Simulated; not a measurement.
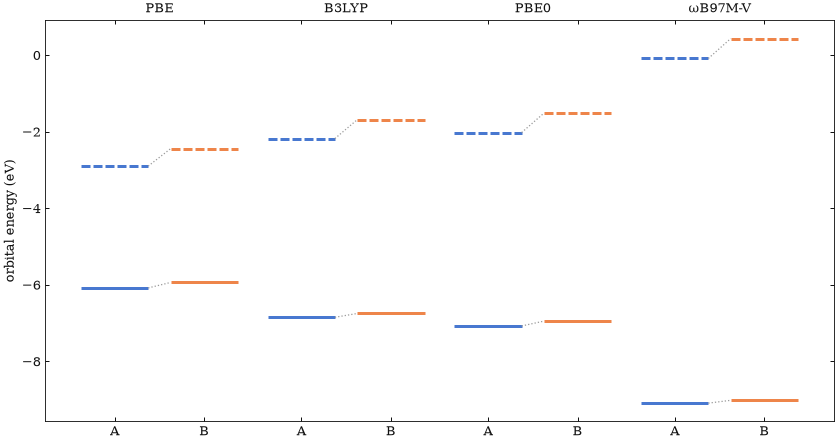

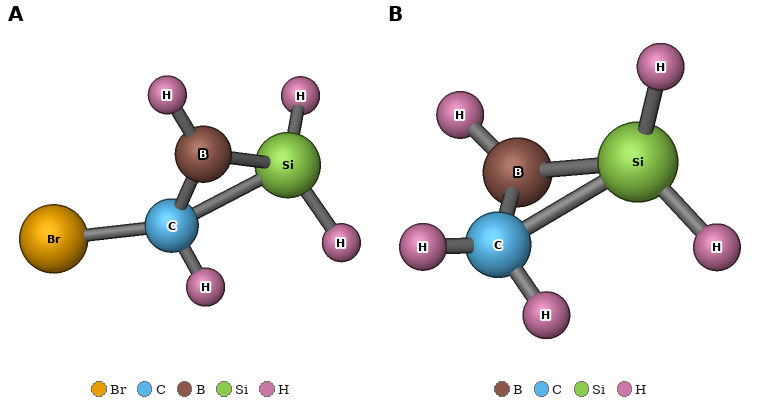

One change: A, CH₄BBrSi (SMILES Br[C@@H]1B[SiH2]1), becomes B, CH₅BSi (SMILES B1C[SiH2]1). Br on C is replaced by H. HOMO (solid) and LUMO (dashed) computed in def2-TZVPP at PBE0-D4/def2-TZVP geometries, both minima by their frequencies, gas phase. Empty levels above zero depend strongly on the basis.

> What does the change do to HOMO and LUMO?

PBE: the HOMO rises by 0.14 eV, the LUMO rises by 0.46 eV, and the separation goes from 3.18 to 3.49 eV. B3LYP: the HOMO rises by 0.10 eV, the LUMO rises by 0.49 eV, and the separation goes from 4.67 to 5.06 eV. PBE0: the HOMO rises by 0.13 eV, the LUMO rises by 0.51 eV, and the separation goes from 5.05 to 5.43 eV. ωB97M-V: the HOMO rises by 0.07 eV, the LUMO rises by 0.52 eV, and the separation goes from 9.00 to 9.45 eV.

> Do the functionals agree on the effect?

They agree on the direction for both levels; the HOMO shift lies between 0.07 and 0.14 eV and the LUMO shift between 0.46 and 0.52 eV, while the separations themselves differ by up to 6.0 eV between functionals.
